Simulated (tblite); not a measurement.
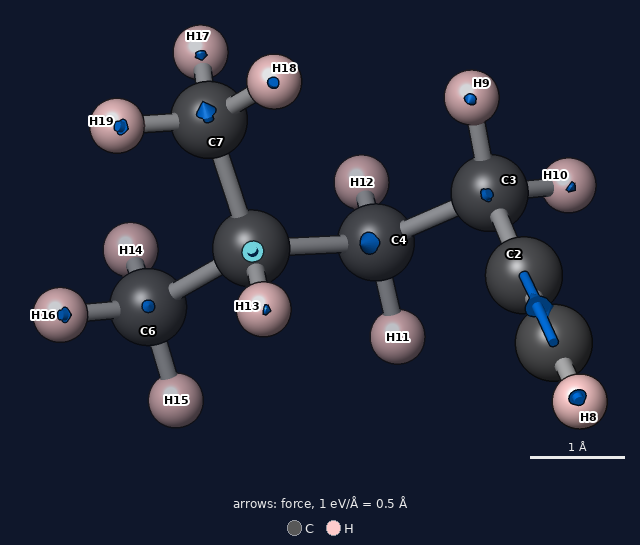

Starting geometry of C$_{7}$H$_{12}$ with the computed forces as blue arrows. The picture is a ball-and-stick view, seen at a tilt.

Level of theory: GFN2-xTB geometry optimisation, gas phase (tblite). 

> Is this structure relaxed? If not, where do the atoms go?

It isn't relaxed: the largest force vector, on a C atom, is 1.89 eV/Å. The final displacements have little in common with the starting forces (cosine between the two patterns 0.12). After 56 geometry steps the energy has fallen by 6.07 kJ/mol. An H atom moves most after the best rigid fit: 0.20 Å. By element the largest moves are H 0.20 Å, C 0.14 Å. Among the contacts that change: C–C 1.555 → 1.532 Å, C–C 1.217 → 1.197 Å, C–H 1.099 → 1.088 Å, C–H 1.060 → 1.049 Å.

Time and hardware: the GFN2-xTB geometry optimisation behind this (19 atoms in its input) took 0.21 s of wall time on one thread of Intel Xeon 6975P-C, with a peak memory of 0.18 GiB. The host was shared, so the time is rough.
